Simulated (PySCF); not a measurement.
# Run report: C$_{2}$H$_{4}$F$_{2}$, geometry relaxation (part 1 of 2)

The run: geometry relaxation of C$_{2}$H$_{4}$F$_{2}$, SMILES CC(F)F. Method and program: B3LYP/6-31G*, RKS (PySCF 2.14.0).

The geometry comes from this level: PBE0-D4/def2-TZVP symmetrised. Figures and captions count atoms from 1; the log counts them from 0 in places.

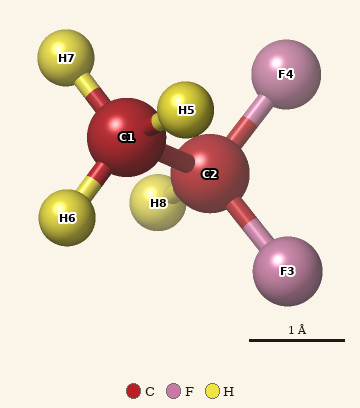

Figure 1. The input geometry (ball-and-stick view, seen at a tilt; atoms are numbered from 1 in the order of the input).

Key numbers:

- outcome: converged
- total energy: −278.298192 hartree
- basis functions: 64
- HOMO: −8.96 eV
- LUMO: 2.89 eV
- zero-point energy: 0.061072 hartree
- dipole moment: 1.95 D
- wavenumbers, lowest and highest: 251 and 3155 cm⁻¹
- hardware: 1 thread of Arm Neoverse V2, 24 GiB of memory available, shared host
- wall time: 2.5 min
- peak memory: 0.94 GiB

Input file (run.py):
```python
from pyscf import gto, dft, symm
from pyscf.hessian import thermo
from pyscf.geomopt.geometric_solver import kernel as optimise

molecule = gto.M(
    atom='''
C       -0.287905       1.426505       0.155826
C       -0.343205      -0.069295       0.124326
F        0.634312      -0.594497       0.911673
F       -0.122988      -0.523197      -1.139327
H        0.690195       1.760805      -0.192874
H       -0.447716       1.781645       1.174471
H       -1.062633       1.839540      -0.490913
H       -1.297305      -0.487495       0.462026
''',
    basis='6-31g*',
    verbose=3,
    max_memory=1860,
)

calc0 = dft.RKS(molecule, xc='b3lyp')
calc0.conv_tol = 1e-10
calc0.grids.level = 4
converged, mol_eq = optimise(calc0, maxsteps=80)
print('converged:', converged)
print(mol_eq.tostring())

calc0.reset(mol_eq)
molecule = mol_eq
calc0.kernel()
e_final = calc0.e_tot
print('E(%s) = %.9f' % ('B3LYP', e_final))
hess = calc0.Hessian().kernel()
modes = thermo.harmonic_analysis(molecule, hess)
thermo.dump_normal_mode(molecule, modes)
symm.geom.TOLERANCE = 1e-3  # for the symmetry number
th = thermo.thermo(calc0, modes['freq_au'], 298.15, 101325)
thermo.dump_thermo(molecule, th)
```

Launched with:
```bash
OMP_NUM_THREADS=1 python run.py
```

Log:
```
#|     Arguments passed to driver run_optimizer():      |#
customengine              <pyscf.geomopt.geometric_solver.PySCFEngine object>
maxiter                   80
----------------------------------------------------------
Custom engine selected.
Bonds will be generated from interatomic distances less than 1.20 times sum of covalent radii
24 internal coordinates being used (instead of 24 Cartesians)
Internal coordinate system (atoms numbered from 1):
Distance 1-2
Distance 1-5
Distance 1-6
Distance 1-7
Distance 2-3
Distance 2-4
Distance 2-8
Angle 2-1-5
Angle 2-1-6
Angle 2-1-7
Angle 5-1-6
Angle 5-1-7
Angle 6-1-7
Angle 1-2-3
Angle 1-2-4
Angle 1-2-8
Angle 3-2-4
Angle 3-2-8
Angle 4-2-8
Dihedral 5-1-2-3
Dihedral 5-1-2-4
Dihedral 5-1-2-8
Dihedral 6-1-2-3
Dihedral 6-1-2-4
Dihedral 6-1-2-8
Dihedral 7-1-2-3
Dihedral 7-1-2-4
Dihedral 7-1-2-8
Translation-X 1-8
Translation-Y 1-8
Translation-Z 1-8
Rotation-A 1-8
Rotation-B 1-8
Rotation-C 1-8
<class 'geometric.internal.Distance'> : 7
<class 'geometric.internal.Angle'> : 12
<class 'geometric.internal.Dihedral'> : 9
<class 'geometric.internal.TranslationX'> : 1
<class 'geometric.internal.TranslationY'> : 1
<class 'geometric.internal.TranslationZ'> : 1
<class 'geometric.internal.RotationA'> : 1
<class 'geometric.internal.RotationB'> : 1
<class 'geometric.internal.RotationC'> : 1
> ===== Optimization Info: ====
> Job type: Energy minimization
> Maximum number of optimization cycles: 80
> Initial / maximum trust radius (Angstrom): 0.100 / 0.300
> Convergence Criteria:
> Will converge when all 5 criteria are reached:
>  |Delta-E| < 1.00e-06
>  RMS-Grad  < 3.00e-04
>  Max-Grad  < 4.50e-04
>  RMS-Disp  < 1.20e-03
>  Max-Disp  < 1.80e-03
> === End Optimization Info ===

Geometry optimization cycle 1
Cartesian coordinates (Angstrom)
 Atom        New coordinates             dX        dY        dZ
   C  -0.287905   1.426505   0.155826    0.000000  0.000000  0.000000
   C  -0.343205  -0.069295   0.124326    0.000000  0.000000  0.000000
   F   0.634312  -0.594497   0.911673    0.000000  0.000000  0.000000
   F  -0.122988  -0.523197  -1.139327    0.000000  0.000000  0.000000
   H   0.690195   1.760805  -0.192874   -0.000000  0.000000  0.000000
   H  -0.447716   1.781645   1.174471    0.000000  0.000000  0.000000
   H  -1.062633   1.839540  -0.490913    0.000000  0.000000  0.000000
   H  -1.297305  -0.487495   0.462026    0.000000  0.000000  0.000000

WARN: Mole.unit (angstrom) is changed to Bohr

converged SCF energy = -278.297886997266
--------------- RKS_Scanner gradients ---------------
         x                y                z
0 C     0.0007710930    -0.0031340492    -0.0005456448
1 C     0.0043633657     0.0045307296    -0.0014301970
2 F    -0.0060710131     0.0019402256    -0.0063622560
3 F    -0.0004403564     0.0014357990     0.0088773073
4 H    -0.0017641730    -0.0008726918     0.0006934418
5 H     0.0000853471    -0.0015714774    -0.0019291609
6 H     0.0012620901    -0.0017296905     0.0013820982
7 H     0.0017889649    -0.0006013804    -0.0006869248
----------------------------------------------
cycle 1: E = -278.297886997  dE = -278.298  norm(grad) = 0.0153483
Step    0 : Gradient = 5.426e-03/9.006e-03 (rms/max) Energy = -278.2978869973
Hessian Eigenvalues: 2.30000e-02 5.00000e-02 5.00000e-02 ... 3.47611e-01 5.28183e-01 5.28220e-01

Geometry optimization cycle 2
Cartesian coordinates (Angstrom)
 Atom        New coordinates             dX        dY        dZ
   C  -0.289822   1.427742   0.156632   -0.001917  0.001237  0.000806
   C  -0.341767  -0.079968   0.123534    0.001438 -0.010673 -0.000792
   F   0.641699  -0.598471   0.923086    0.007387 -0.003974  0.011413
   F  -0.124853  -0.526662  -1.152715   -0.001865 -0.003465 -0.013388
   H   0.690705   1.763948  -0.193309    0.000510  0.003143 -0.000435
   H  -0.447872   1.790153   1.176790   -0.000156  0.008508  0.002319
   H  -1.063903   1.848162  -0.492213   -0.001270  0.008622 -0.001300
   H  -1.301035  -0.490678   0.463516   -0.003730 -0.003183  0.001490
converged SCF energy = -278.29818039656
--------------- RKS_Scanner gradients ---------------
         x                y                z
0 C    -0.0002769356    -0.0003852095     0.0000418205
1 C     0.0020989331    -0.0010232047    -0.0007973031
2 F    -0.0002170262     0.0002344043     0.0005279957
3 F    -0.0004972684     0.0002604460    -0.0002567092
4 H    -0.0000555656     0.0000097503     0.0000467223
5 H    -0.0001357732     0.0002325657     0.0000186212
6 H    -0.0001136937     0.0002183511     0.0001135719
7 H    -0.0008066730     0.0004511319     0.0003099722
----------------------------------------------
cycle 2: E = -278.298180397  dE = -0.000293399  norm(grad) = 0.00285987
Step    1 : Displace = 9.418e-03/1.406e-02 (rms/max) Trust = 1.000e-01 (=) Grad = 1.011e-03/2.467e-03 (rms/max) E (change) = -278.2981803966 (-2.934e-04) Quality = 0.909
Hessian Eigenvalues: 2.30000e-02 4.99992e-02 5.00000e-02 ... 3.50780e-01 5.16639e-01 5.28203e-01

Geometry optimization cycle 3
Cartesian coordinates (Angstrom)
 Atom        New coordinates             dX        dY        dZ
   C  -0.290016   1.428945   0.156698   -0.000195  0.001203  0.000066
   C  -0.344389  -0.078940   0.124573   -0.002622  0.001028  0.001038
   F   0.641534  -0.597815   0.921171   -0.000165  0.000656 -0.001915
   F  -0.123820  -0.526251  -1.151023    0.001033  0.000411  0.001692
   H   0.691186   1.763216  -0.193748    0.000481 -0.000732 -0.000439
   H  -0.446929   1.791222   1.177015    0.000943  0.001070  0.000225
   H  -1.063355   1.849168  -0.493098    0.000549  0.001006 -0.000885
   H  -1.300734  -0.495176   0.463370    0.000301 -0.004498 -0.000146
converged SCF energy = -278.298191397612
--------------- RKS_Scanner gradients ---------------
         x                y                z
0 C     0.0001426965     0.0000406715    -0.0000674528
1 C     0.0001680315    -0.0003862953    -0.0000672577
2 F    -0.0001200521     0.0000509514    -0.0001896909
3 F     0.0000368683     0.0000378641     0.0002184342
4 H     0.0000701162     0.0001874299    -0.0000090715
5 H    -0.0000430829     0.0000491773     0.0000585239
6 H    -0.0000685009     0.0000509225    -0.0000037098
7 H    -0.0001892849    -0.0000331431     0.0000648951
----------------------------------------------
cycle 3: E = -278.298191398  dE = -1.10011e-05  norm(grad) = 0.000638993
Step    2 : Displace = 2.347e-03/4.475e-03 (rms/max) Trust = 1.414e-01 (+) Grad = 2.259e-04/4.266e-04 (rms/max) E (change) = -278.2981913976 (-1.100e-05) Quality = 1.001
Hessian Eigenvalues: 2.29999e-02 4.99686e-02 5.00000e-02 ... 3.48042e-01 5.28194e-01 5.30386e-01

Geometry optimization cycle 4
Cartesian coordinates (Angstrom)
 Atom        New coordinates             dX        dY        dZ
   C  -0.290423   1.428966   0.156761   -0.000407  0.000021  0.000063
   C  -0.344459  -0.078408   0.124644   -0.000069  0.000532  0.000071
   F   0.641790  -0.596953   0.921448    0.000256  0.000862  0.000277
   F  -0.123894  -0.525534  -1.151257   -0.000074  0.000717 -0.000233
   H   0.691035   1.761611  -0.193966   -0.000152 -0.001605 -0.000218
   H  -0.446800   1.791284   1.177017    0.000130  0.000062  0.000002
   H  -1.063382   1.849087  -0.493366   -0.000027 -0.000081 -0.000268
   H  -1.300098  -0.495468   0.463255    0.000637 -0.000292 -0.000114
converged SCF energy = -278.298192230886
--------------- RKS_Scanner gradients ---------------
         x                y                z
0 C     0.0000578053     0.0000257949    -0.0000229636
1 C     0.0000325703    -0.0000641302    -0.0000110538
2 F    -0.0000589329     0.0000128501    -0.0000626355
3 F    -0.0000001076     0.0000087864     0.0000825926
4 H    -0.0000078998     0.0000054499     0.0000076022
5 H    -0.0000187663    -0.0000072521     0.0000174389
6 H    -0.0000230985    -0.0000049335     0.0000021324
7 H     0.0000153106     0.0000209904    -0.0000082356
----------------------------------------------
cycle 4: E = -278.298192231  dE = -8.33274e-07  norm(grad) = 0.000162647
```

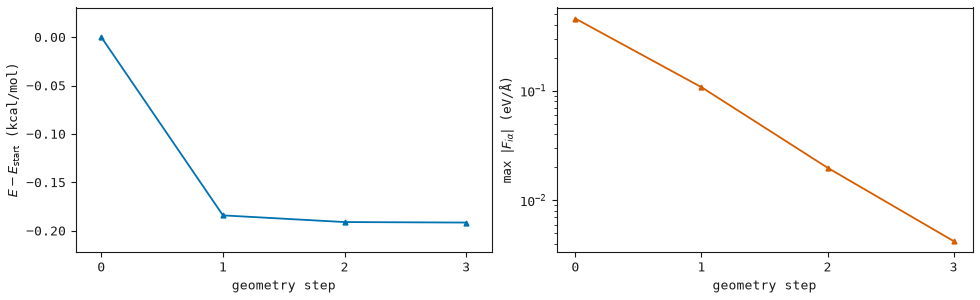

Figure 2. Progress of the relaxation, step by step (steps are counted from 0). The energy falls by 0.19 kcal/mol in 3 geometry steps. Largest force component: 0.46 eV/Å at the start, 0.0042 eV/Å at the end. The largest moves after the best rigid fit, 0.012 Å, are those of F3 and F4. Largest moves by element: F 0.012 Å, H 0.010 Å, C 0.009 Å. Among the contacts that change: C1–C2 1.497 → 1.509 Å, C2–F3 1.361 → 1.370 Å. (Atoms are counted from 1 in the order of the input.)

```
Step    3 : Displace = 7.903e-04/1.687e-03 (rms/max) Trust = 2.000e-01 (+) Grad = 5.750e-05/8.696e-05 (rms/max) E (change) = -278.2981922309 (-8.333e-07) Quality = 1.130
Hessian Eigenvalues: 2.29999e-02 4.99686e-02 5.00000e-02 ... 3.48042e-01 5.28194e-01 5.30386e-01
Converged! =D

converged: True
C          -0.29042319        1.42896554        0.15676146
C          -0.34445858       -0.07840772        0.12464428
F           0.64178993       -0.59695336        0.92144794
F          -0.12389414       -0.52553376       -1.15125662
H           0.69103461        1.76161095       -0.19396641
H          -0.44679961        1.79128437        1.17701666
H          -1.06338162        1.84908668       -0.49336607
H          -1.30009778       -0.49546778        0.46325528
converged SCF energy = -278.298192230888
E(B3LYP) = -278.298192231
Mode                                 0                   1                   2
Irrep
Freq [cm^-1]                      250.7594            377.7217            461.4526
Reduced mass [au]                   1.0648              3.0497              4.5755
Force const [Dyne/A]                0.0394              0.2564              0.5740
Char temp [K]                     360.7869            543.4574            663.9276
Normal mode                   x     y     z       x     y     z       x     y     z
       0   C                -0.00  0.00 -0.01   -0.04  0.00 -0.11    0.04 -0.12 -0.02
       1   C                -0.00  0.00 -0.01    0.03 -0.00  0.07   -0.02 -0.08  0.01
       2   F                -0.03 -0.01  0.02    0.02 -0.11  0.02    0.01  0.08  0.09
       3   F                 0.04  0.01 -0.00   -0.00  0.11  0.03   -0.05  0.08 -0.07
       4   H                -0.20  0.02 -0.54   -0.08  0.01 -0.20    0.09 -0.29 -0.04
       5   H                 0.54 -0.03  0.08   -0.10  0.25 -0.21    0.12 -0.05 -0.04
       6   H                -0.36  0.01  0.42   -0.07 -0.23 -0.24    0.11 -0.05 -0.05
       7   H                -0.01  0.00 -0.03    0.03 -0.00  0.08    0.02 -0.18 -0.01
Mode                                 3                   4                   5
Irrep
Freq [cm^-1]                      565.0189            882.4508            973.5083
Reduced mass [au]                   4.0481              2.2296              2.0271
Force const [Dyne/A]                0.7614              1.0230              1.1319
Char temp [K]                     812.9364           1269.6502           1400.6618
Normal mode                   x     y     z       x     y     z       x     y     z
       0   C                 0.01 -0.05 -0.01    0.06 -0.14 -0.03    0.04 -0.00  0.11
```
